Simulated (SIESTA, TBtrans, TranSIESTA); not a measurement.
# Green-function transport: two Pb(111) faces with their outer planes 3.7 Å apart, part 2 of 3

Wanted: T(E) and the current-voltage curve of two Pb(111) faces with their outer planes 3.7 Å apart. The current runs along the third cell vector; the first and last atoms are layers of the leads.

SIESTA 5.4.2, TranSIESTA 5.4.2 and TBtrans 5.4.2; PBEsol, numerical atomic orbitals (DZP), PseudoDojo norm-conserving files converted to PSML; Green functions with half-infinite leads (the session's first sound run).

So far. Step 2 (The electrode): SIESTA lists orbital radii in bohr. The longest on the lead's atoms, 7.57 bohr, is 4.00 Å, so two such orbitals overlap up to 8.01 Å; the nearest atoms of layers two apart are 11.80 Å apart. The projectors of the pseudopotentials let the Hamiltonian reach a little farther than the overlap. Step 3 (The junction at zero bias): The open region is not held to a fixed charge; it ends 7.2e-4 electron over neutrality, which is small.

**4. Transmission at zero bias**

This step: PBEsol, numerical atomic orbitals (DZP), PseudoDojo norm-conserving files converted to PSML; open system by non-equilibrium Green functions (TBtrans 5.4.2).

T(E) comes from the Green function of the saved Hamiltonian with both leads attached, energy by energy.

The input, TBT.fdf:

```
TS.Voltage 0 eV
%block TBT.k
  14 0 0 0.0
  0 14 0 0.0
  0 0 1 0.0
%endblock TBT.k
%block TBT.Contour.line
  from -1.02 eV to 1.02 eV
  delta 0.04 eV
  method mid-rule
%endblock TBT.Contour.line
TBT.T.Bulk true
TBT.DOS.Gf true
TBT.T.Eig 0
TBT.Elecs.Eta 0.0001 eV
%include DEV.fdf
```

The run is started by

```console
OMP_NUM_THREADS=1 mpirun -n 4 tbtrans TBT.fdf > main.tbt0.out
```

The program printed:

```text
[set-up: chosen lines alone; mixer, timer, moment and ruler lines and repeats of a warning are left out throughout]
                           *  WELCOME TO TBtrans  *
reinit: Reading from file TBT.fdf
reinit: System Label: DEV
tbt: Number of transport k-points = 100
tbt: Electronic temperature (reference)             =  300.0000 K
tbt: No applied bias
tbt:           >> Electrodes <<
tbt: >> Left
tbt:   Chemical shift                               =    0.000000 eV
tbt:   Electronic temperature                       =  300.000000 K
tbt:   Electrode self-energy imaginary Eta          =  0.1000E-03 eV
tbt: >> Right
tbt:   Chemical shift                               =    0.000000 eV
tbt:   Electronic temperature                       =  300.000000 K
tbt:   Electrode self-energy imaginary Eta          =  0.1000E-03 eV
ts:              >> TBtrans contour <<
 Left principal cell is perfect!
 Right principal cell is perfect!
Region (6): [A]-device
  [ 4 -- 9 ]
  [ 1 -- 3 ]
  [ 4 -- 5 ]
  [ 10 -- 12 ]
  [ 8 -- 9 ]
Region (4): [TRI] device region
tbt: [memory] sum of electrode and sparse: 4.567 MB
tbt: Estimated file size of DEV.TBT.nc: 4.268 MB
[...]
Currents (ensure entire Fermi function window):
Left -> Right, V [V] / I [A]:  0.00000     V /  0.00000     A
Left -> Right, V [V] / P [W]:  0.00000     V /  0.00000     W
```

It took 24 s on 4 MPI ranks of Arm Neoverse V2, shared host; peak memory 0.17 GiB.

This step gave:

| Item | Value |
| --- | --- |
| transmission at the Fermi level | 0.8444 |
| open channels of the lead | 1.229 |
| conductance | 0.8431 G₀ |
| conductance per area | 5.96e14 S/m² |
| thermopower | -1.407 μV/K |

One spin. Transmission against energy, zero at the Fermi level:

```csv
energy (eV),transmission
-1.000,0.676
-0.880,0.704
-0.760,0.713
-0.640,0.760
-0.520,0.796
-0.400,0.788
-0.280,0.754
-0.160,0.793
-0.040,0.840
0.000,0.844
0.040,0.849
0.160,0.854
0.280,0.892
0.400,0.946
0.440,0.967
0.520,0.961
0.640,0.929
0.760,0.916
0.880,0.998
1.000,1.06
```

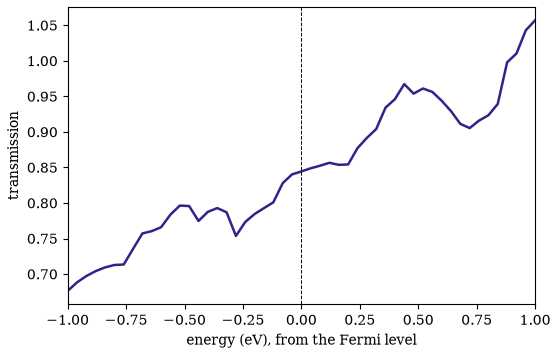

Transmission against energy.

At the mean Fermi level; k in fractions of b1, b2. Transmission by k, the first 40 of 100 rows:

```csv
k1,k2,weight,t
-0.4286,-3.97e-17,0.0102,0.862
-0.3571,-4.71e-18,0.0102,1.09
-0.2857,-3.45e-18,0.0102,1.164
-0.2143,-1.99e-17,0.0102,0.9378
-0.1429,-1.73e-18,0.0102,0.8965
-0.07143,-8.63e-19,0.0102,0.8861
0,0,0.005102,0.8833
0.5,3.29e-17,0.005102,2.69e-10
-0.4286,0.07143,0.0102,0.6368
-0.3571,0.07143,0.0102,0.886
-0.2857,0.07143,0.0102,1.298
-0.2143,0.07143,0.0102,0.8263
-0.1429,0.07143,0.0102,0.9123
-0.07143,0.07143,0.0102,0.8925
0,0.07143,0.0102,0.8861
0.07143,0.07143,0.0102,0.8861
0.1429,0.07143,0.0102,0.8925
0.2143,0.07143,0.0102,0.9123
0.2857,0.07143,0.0102,0.8261
0.3571,0.07143,0.0102,1.298
0.4286,0.07143,0.0102,0.8861
0.5,0.07143,0.0102,0.6369
-0.4286,0.1429,0.0102,2.66e-9
-0.3571,0.1429,0.0102,0.799
-0.2857,0.1429,0.0102,0.8679
-0.2143,0.1429,0.0102,1.149
-0.1429,0.1429,0.0102,0.9628
-0.07143,0.1429,0.0102,0.9123
0,0.1429,0.0102,0.8965
0.07143,0.1429,0.0102,0.8925
0.1429,0.1429,0.0102,0.8965
0.2143,0.1429,0.0102,0.9123
0.2857,0.1429,0.0102,0.9628
0.3571,0.1429,0.0102,1.149
0.4286,0.1429,0.0102,0.8679
0.5,0.1429,0.0102,0.799
-0.4286,0.2143,0.0102,0.7867
-0.3571,0.2143,0.0102,0.7867
-0.2857,0.2143,0.0102,0.4828
-0.2143,0.2143,0.0102,0.7166
```

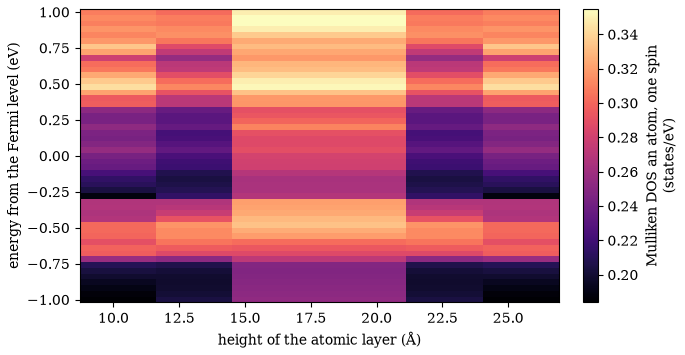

Mulliken DOS an atom, one spin over height of the atomic layer and energy from the Fermi level.

One spin. The open channels of the lead by energy, zero at the Fermi level:

| energy (eV) | open channels of the lead |
| --- | --- |
| -1.000 | 1.05 |
| -0.880 | 1.05 |
| -0.760 | 1.05 |
| -0.640 | 1.23 |
| -0.520 | 1.29 |
| -0.400 | 1.26 |
| -0.280 | 1.11 |
| -0.160 | 1.17 |
| -0.040 | 1.23 |
| 0.000 | 1.23 |
| 0.040 | 1.29 |
| 0.160 | 1.26 |
| 0.280 | 1.26 |
| 0.400 | 1.35 |
| 0.520 | 1.44 |
| 0.640 | 1.38 |
| 0.760 | 1.38 |
| 0.880 | 1.47 |
| 1.000 | 1.54 |

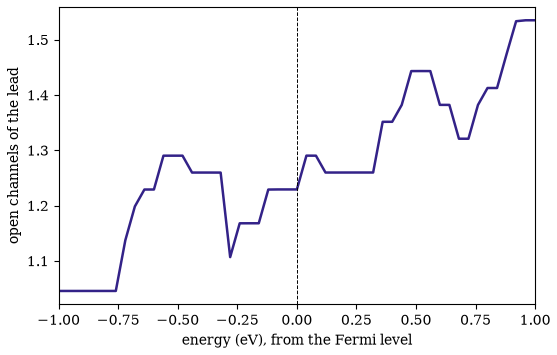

Open channels of the lead, plotted against energy.

One spin; device region. Table of density of states, device by energy, zero at the Fermi level; read off at these points:

| energy (eV) | density of states, device (states/eV) |
| --- | --- |
| -1.00 | 1.28 |
| -0.90 | 1.28 |
| -0.80 | 1.31 |
| -0.70 | 1.65 |
| -0.60 | 1.79 |
| -0.50 | 1.89 |
| -0.48 | 1.90 |
| -0.40 | 1.73 |
| -0.30 | 1.52 |
| -0.20 | 1.36 |
| -0.10 | 1.43 |
| 0.00 | 1.50 |
| 0.10 | 1.52 |
| 0.20 | 1.60 |
| 0.30 | 1.55 |
| 0.40 | 1.77 |
| 0.48 | 2.01 |
| 0.50 | 1.99 |
| 0.60 | 1.82 |
| 0.70 | 1.77 |
| 0.80 | 1.89 |
| 0.88 | 1.96 |
| 0.90 | 1.95 |
| 1.00 | 1.92 |

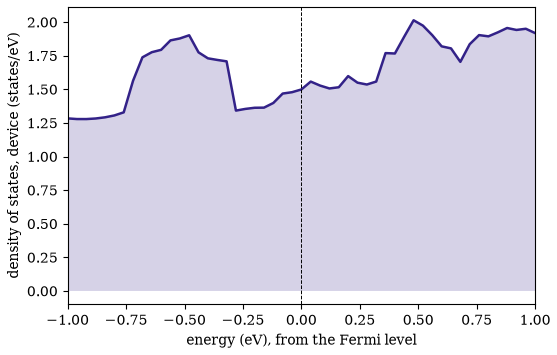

Density of states, device, plotted against energy.

The conductance is 0.843 G0. By hand: With G0 = 2e²/h = 77.48 µS, G = 0.843 × 77.48 µS = 65.3 µS, a resistance of 15.3 kΩ a cell. Mott's formula S = −(π²k²T/3e) d ln T/dE has the factor 7.33 µV/K × eV at 300 K; T(−0.05 eV) = 0.8371 and T(+0.05 eV) = 0.8497 give a slope of 0.149 per eV and S ≈ -1.10 µV/K, against -1.41 from the full integral. Per area that is a resistance of 0.00168 Ω µm², or 0.544 fΩ m² once the contact resistance of the lead's 1.248 channels (thermal mean) is taken off.

**5. The open system under bias**

This step: PBEsol, numerical atomic orbitals (DZP), PseudoDojo norm-conserving files converted to PSML; open system by non-equilibrium Green functions (TranSIESTA 5.4.2).

The lower lead's level is set to +0.1 eV and the upper one's to -0.1 eV. The run starts from the density of the voltage before, since a large jump in bias often fails to converge.

The input, DEV.fdf:

```
SystemLabel DEV
NumberOfAtoms 12
NumberOfSpecies 1
%block ChemicalSpeciesLabel
  1 82 Pb
%endblock ChemicalSpeciesLabel
LatticeConstant 1.0 Ang
%block LatticeVectors
  3.556747 0.000000 0.000000
  1.778374 3.080233 0.000000
  0.000000 0.000000 35.644790
%endblock LatticeVectors
AtomicCoordinatesFormat Ang
%block AtomicCoordinatesAndAtomicSpecies
  0.000000 0.000000 1.452036 1
  1.778374 1.026744 4.356108 1
  3.556747 2.053489 7.260180 1
  0.000000 0.000000 10.164251 1
  1.778374 1.026744 13.068323 1
  3.556747 2.053489 15.972395 1
  0.000000 0.000000 19.672395 1
  1.778374 1.026744 22.576467 1
  3.556747 2.053489 25.480539 1
  0.000000 0.000000 28.384611 1
  1.778374 1.026744 31.288683 1
  3.556747 2.053489 34.192754 1
%endblock AtomicCoordinatesAndAtomicSpecies
XC.Functional GGA
XC.Authors PBEsol
PAO.BasisSize DZP
PAO.EnergyShift 0.01 Ry
PAO.SplitNorm 0.15
Mesh.Cutoff 250 Ry
ElectronicTemperature 300 K
Spin non-polarized
MaxSCFIterations 120
SCF.MustConverge true
SCF.DM.Tolerance 0.002
SCF.H.Tolerance 0.03 eV
TS.SCF.DM.Tolerance 0.0001
TS.SCF.H.Tolerance 3.675e-04 Ry
SCF.Mixer.Method Pulay
SCF.Mixer.Weight 0.05
SCF.Mixer.History 4
WriteMullikenPop 1
%block kgrid.MonkhorstPack
  8 0 0 0.0
  0 8 0 0.0
  0 0 2 0.0
%endblock kgrid.MonkhorstPack
%block TS.Elecs
  Left
  Right
%endblock TS.Elecs
%block TS.Elec.Left
  HS ELEC.TSHS
  DM-init bulk
  chemical-potential Left
  semi-inf-direction -A3
  electrode-position 1
  bulk true
  Eta 0.0001 eV
  Out-of-core true
  tbt.Out-of-core false
%endblock TS.Elec.Left
%block TS.Elec.Right
  HS ELEC.TSHS
  DM-init bulk
  chemical-potential Right
  semi-inf-direction +A3
  electrode-position end -1
  bulk true
  Eta 0.0001 eV
  Out-of-core true
  tbt.Out-of-core false
%endblock TS.Elec.Right
%block TS.ChemPots
  Left
  Right
%endblock TS.ChemPots
%block TS.ChemPot.Left
  mu V/2
  contour.eq
    begin
      C-Left
      T-Left
    end
%endblock TS.ChemPot.Left
%block TS.Contour.C-Left
  part circle
  from -40.0 eV + V/2 to -10 kT + V/2
  points 25
  method g-legendre
%endblock TS.Contour.C-Left
%block TS.Contour.T-Left
  part tail
  from prev to inf
  points 10
  method g-fermi
%endblock TS.Contour.T-Left
%block TS.ChemPot.Right
  mu -V/2
  contour.eq
    begin
      C-Right
      T-Right
    end
%endblock TS.ChemPot.Right
%block TS.Contour.C-Right
  part circle
  from -40.0 eV - V/2 to -10 kT - V/2
  points 25
  method g-legendre
%endblock TS.Contour.C-Right
%block TS.Contour.T-Right
  part tail
  from prev to inf
  points 10
  method g-fermi
%endblock TS.Contour.T-Right
TS.Elecs.Neglect.Principal true
TS.Contours.Eq.Pole 2.5 eV
%block TS.Contours.nEq
  neq
%endblock TS.Contours.nEq
%block TS.Contour.nEq.neq
  part line
  from -|V|/2 - 5 kT to |V|/2 + 5 kT
  delta 0.02 eV
  method mid-rule
%endblock TS.Contour.nEq.neq
Diag.ParallelOverK true
SaveElectrostaticPotential true
DM.UseSaveDM true
SolutionMethod transiesta
TS.Voltage 0.2 eV
TS.SCF.dQ.Converge false
TS.Contours.nEq.Eta 0.005 eV
```

The run is started by

```console
OMP_NUM_THREADS=1 mpirun -n 4 siesta DEV.fdf > main.scf0.2.out
```

The program printed:

```text
[set-up: chosen lines alone; mixer, timer, moment and ruler lines and repeats of a warning are left out throughout]
                           *  WELCOME TO SIESTA  *
reinit: Reading from file DEV.fdf
reinit: System Label: DEV
Semicore shell(s) with 10 electrons included in the valence for Pb
# WARNING: This information might be incomplete!
siesta: System type = bulk
initatomlists: Number of atoms, orbitals, and projectors:     12   216   216
redata: Spin configuration                          = none
redata: Mesh Cutoff                                 =   250.0000 Ry
redata: Max. number of SCF Iter                     =      120
Total number of electrons:   168.000000
siesta: k-grid: Number of k-points = 77
Electrode: Left has very few k-points in the semi-infinite direction, at least 20 is recommended.
ts: Voltage                                         =    0.2000 Volts
ts: Electronic temperature                          =  300.000000 K
ts: Solution method                                 =    BTD
ts:           >> Electrodes <<
ts: >> Left
ts:   Semi-infinite direction for electrode         = negative wrt. E3
ts:   Chemical shift                                =    0.100000 eV
ts:   Electronic temperature                        =  300.000000 K
ts:   Bulk H, S in electrode region                 =    T
ts: >> Right
ts:   Semi-infinite direction for electrode         = positive wrt. E3
ts:   Chemical shift                                =   -0.100000 eV
ts:   Electronic temperature                        =  300.000000 K
ts:   Bulk H, S in electrode region                 =    T
ts:            >> Residual contour <<
ts:    Number of poles                              =   16
ts:    Number of poles                              =   16
ts:          >> Equilibrium contour <<
ts:         >> non-Equilibrium contour <<
 Left principal cell is perfect!
 Right principal cell is perfect!
Attempting to read DM, EDM from TSDE file... Succeeded...
                     *  WELCOME TO TRANSIESTA  *
InitMesh: MESH = 30 x 30 x 360 = 324000
InitMesh: Mesh cutoff (required, used) =   250.000   262.167 Ry
[...]
transiesta: Charge distribution, target =    168.00000
Total charge                  [Q]  :    168.00097
Device                        [D]  :     83.44515
Left                          [E1] :    41.44341
Left                 / device [C1] :     0.55621
Right                         [E2] :    41.44341
Right                / device [C2] :     0.55621
Other                         [O]  :      0.55659
Excess charge                [dQ]  :  9.74532E-04
ts-q:         D        E1        C1        E2        C2         dQ
ts-q:    83.452    41.443     0.690    41.443     0.285 -0.130E+00
[...]
iscf     Eharris(eV)        E_KS(eV)     FreeEng(eV)     dDmax    Ef(eV) dHmax(eV)
ts-scf:    1   -26190.351026   -26200.410365   -26200.410365  0.091500 -3.771705 17.882078
ts-q:   158.581    41.443  -148.248    41.443     0.910 -0.733E+02
ts-scf:    2   371684.269781    96808.085528    96808.085528158.884760 -3.771705**********
ts-q:    84.643    41.443     0.906    41.443     0.942  0.193E+01
ts-scf:    3   -25588.121605   -26207.341533   -26207.341533158.211371 -3.771705 31.576500
ts-q:    83.896    41.443     0.753    41.443     0.776  0.868E+00
ts-scf:    4   -26212.156020   -26211.279723   -26211.279723  0.925844 -3.771705 11.341323
ts-q:    83.699    41.443     0.736    41.443     0.709  0.588E+00
ts-scf:    5   -26208.455385   -26209.738856   -26209.738856  0.087329 -3.771705 10.769304
ts-q:    83.495    41.443     0.606    41.443     0.120 -0.336E+00
ts-scf:    6   -26171.218926   -26195.093900   -26195.093900  0.163567 -3.771705 24.142721
ts-q:   362.948    41.443    -0.329    41.443  -561.186 -0.283E+03
ts-scf:    7  5476084.077131  1673334.124312  1673334.124312458.796606 -3.771705**********
ts-q:    87.724    41.443     0.347    41.443   -12.143 -0.863E+01
ts-scf:    8  -133097.712125   -24710.311888   -24710.311888452.691776 -3.771705357.983182
ts-q:   185.325    41.443    -2.030    41.443  -208.321 -0.110E+03
ts-scf:    9   713339.311392   213499.459075   213499.459075132.640746 -3.771705**********
ts-q:    83.465    41.443     0.579    41.443    -0.276 -0.789E+00
ts-scf:   10   -31422.611294   -26180.351985   -26180.351985138.674408 -3.771705 40.019052
ts-q:    83.436    41.443     0.561    41.443     0.005 -0.555E+00
ts-scf:   11   -26202.411964   -26191.961627   -26191.961627  0.066842 -3.771705 27.810524
ts-q:    83.484    41.443     0.549    41.443     0.504 -0.201E-01
ts-scf:   12   -26211.875008   -26205.747488   -26205.747488  0.112939 -3.771705  1.378592
ts-q:    83.477    41.443     0.548    41.443     0.535  0.308E-02
[... 59 further cycles ...]
ts-scf:   72   -26205.947049   -26205.955187   -26205.955187  0.003537 -3.771705  0.032137
ts-q:    83.447    41.443     0.552    41.443     0.563  0.425E-02
ts-scf:   73   -26206.029833   -26205.991442   -26205.991442  0.002423 -3.771705  0.128609
ts-q:    83.447    41.443     0.551    41.443     0.558 -0.182E-03
ts-scf:   74   -26205.903426   -26205.948654   -26205.948654  0.004328 -3.771705  0.041931
ts-q:    83.446    41.443     0.551    41.443     0.560  0.112E-03
ts-scf:   75   -26205.960772   -26205.954630   -26205.954630  0.002139 -3.771705  0.016383
ts-q:    83.446    41.443     0.551    41.443     0.560  0.544E-03
ts-scf:   76   -26205.967551   -26205.960995   -26205.960995  0.000676 -3.771705  0.011886
ts-q:    83.446    41.443     0.551    41.443     0.560  0.613E-03
ts-scf:   77   -26205.955312   -26205.958137   -26205.958137  0.001013 -3.771705  0.011518
ts-q:    83.447    41.443     0.551    41.443     0.559  0.592E-03
ts-scf:   78   -26205.953575   -26205.955863   -26205.955863  0.000709 -3.771705  0.009284
ts-q:    83.447    41.443     0.552    41.443     0.559  0.101E-02
ts-scf:   79   -26205.952241   -26205.953966   -26205.953966  0.001798 -3.771705  0.003564
ts-q:    83.447    41.443     0.551    41.443     0.559  0.822E-03
ts-scf:   80   -26205.954644   -26205.954344   -26205.954344  0.000818 -3.771705  0.004479
ts-q:    83.447    41.443     0.551    41.443     0.559  0.799E-03
ts-scf:   81   -26205.957957   -26205.956154   -26205.956154  0.000326 -3.771705  0.006956
ts-q:    83.447    41.443     0.551    41.443     0.559  0.920E-03
ts-scf:   82   -26205.954326   -26205.955215   -26205.955215  0.000554 -3.771705  0.005000
ts-q:    83.447    41.443     0.551    41.443     0.559  0.953E-03
ts-scf:   83   -26205.954595   -26205.954898   -26205.954898  0.000073 -3.771705  0.004543
SCF Convergence by DM+H criterion
max |DM_out - DM_in|         :     0.0000731816
max |H_out - H_in|      (eV) :     0.0045430605
     Q(TS) - Q(dev)          :     0.0009530919
SCF cycle converged after 83 iterations
[...]
siesta: E_KS(eV) =           -22935.3530
[...]
Max    0.206085    constrained
[...]
Max    0.190179    constrained
[...]
transiesta: Charge distribution, target =    168.00000
Total charge                  [Q]  :    168.00095
Device                        [D]  :     83.44705
Left                          [E1] :    41.44341
Left                 / device [C1] :     0.55146
Right                         [E2] :    41.44341
Right                / device [C2] :     0.55904
Other                         [O]  :      0.55659
Excess charge                [dQ]  :  9.53092E-04
[...]
siesta: Final energy (eV):
siesta:  Band Struct. =   -2934.359842
siesta:       Kinetic =   11186.766873
siesta:       Hartree =    4536.576525
siesta:         Edftu =       0.000000
siesta:       Eso     =       0.000000
siesta:    Ext. field =       0.000000
siesta:         Exch. =   -6007.401459
siesta:         Corr. =    -447.315509
siesta:     Bulk bias =       0.000000
siesta:   Exch.-corr. =   -6454.716968
siesta:  Ion-electron =  -19507.918602
siesta:       Ion-ion =  -12696.060822
siesta:       Ekinion =       0.000000
siesta: D3 dispersion =       0.000000
siesta:         Total =  -22935.352994
ts:         E-dN  =      -0.708016
ts:     Band Stru =   -1471.276425
ts:       Kinetic =    5597.512292
ts:      Ion-elec =  -17189.265926
ts:         Total =  -26205.954898
siesta:         Fermi =      -3.771705
siesta: Atomic forces (eV/Ang):
siesta:      1   -0.000000   -0.000000   -0.031105
siesta:      2    0.000474    0.001331   -0.018444
siesta:      3   -0.001666   -0.005431    0.020165
siesta:      4    0.000569    0.002179   -0.083299
siesta:      5   -0.000583   -0.002617    0.108359
siesta:      6   -0.001105   -0.004501    0.173749
siesta:      7    0.001173    0.004173   -0.190179
siesta:      8    0.001116    0.004001   -0.092959
siesta:      9   -0.000674   -0.001919   -0.073418
siesta:     10    0.001117    0.004044    0.206085
siesta:     11   -0.000422   -0.001259   -0.005968
siesta:     12   -0.000000   -0.000000   -0.035368
siesta: ----------------------------------------
siesta:    Tot   -0.000001    0.000001   -0.022382
[...]
WARNING: BASIS_ENTHALPY and BASIS_HARRIS_ENTHALPY files are deprecated. They will be removed in future releases.
[...]
Mulliken Atomic Populations:
Atom #   charge [q] valence [e]  Species
     1     0.000000   14.000000  Pb
     2     0.000150   13.999850  Pb
     3     0.002418   13.997582  Pb
     4    -0.003910   14.003910  Pb
     5    -0.009080   14.009080  Pb
     6     0.008048   13.991952  Pb
     7     0.011895   13.988105  Pb
     8    -0.008895   14.008895  Pb
     9    -0.000353   14.000353  Pb
    10    -0.001175   14.001175  Pb
    11    -0.000049   14.000049  Pb
    12    -0.000000   14.000000  Pb
--------------------
 Total    -0.000953
[...]
Job completed
Job completed
```

Elapsed: 4.1 min, on 4 MPI ranks; peak memory 0.82 GiB.

This step gave:

| Property | Result |
| --- | --- |
| excess charge of the open region | 9.53e-4 e |

Electrostatic, planar mean. The potential energy less that at 0 V, bias 0.2 V by z:

| z (Å) | potential energy less that at 0 V, bias 0.2 V (eV) |
| --- | --- |
| 0 | 0.1000 |
| 2 | 0.100 |
| 4 | 0.101 |
| 6 | 0.102 |
| 8 | 0.107 |
| 10 | 0.0478 |
| 12 | 0.0320 |
| 14 | 0.0339 |
| 16 | 0.0503 |
| 18 | -0.0117 |
| 20 | -0.0539 |
| 22 | -0.0410 |
| 24 | -0.0399 |
| 26 | -0.0614 |
| 28 | -0.101 |
| 30 | -0.0986 |
| 32 | -0.0997 |
| 34 | -0.100 |

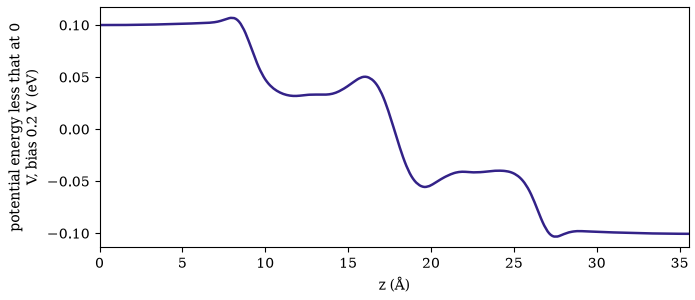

Potential energy less that at 0 V, bias 0.2 V against z.

The open region is not held to a fixed charge; it ends 9.5e-4 electron over neutrality, which is small. Over a third of the bias falls in the electrode layers or within 2 Å of them; a longer scattering region was not tried.

[end of part 2 of 3]

[Logs are printed without paths, hosts, clocks, repeated set-up lines and the standing remarks that a program may print on its own settings, such as how far it seeks lower states.]

[Hosts, paths, dates, database ids (printed as entryN), source tags and the programs' standing remarks are cut or masked in the printed files.]

[The hand estimate by Mott's formula is printed only where it lies within 25 % of the full integral.]
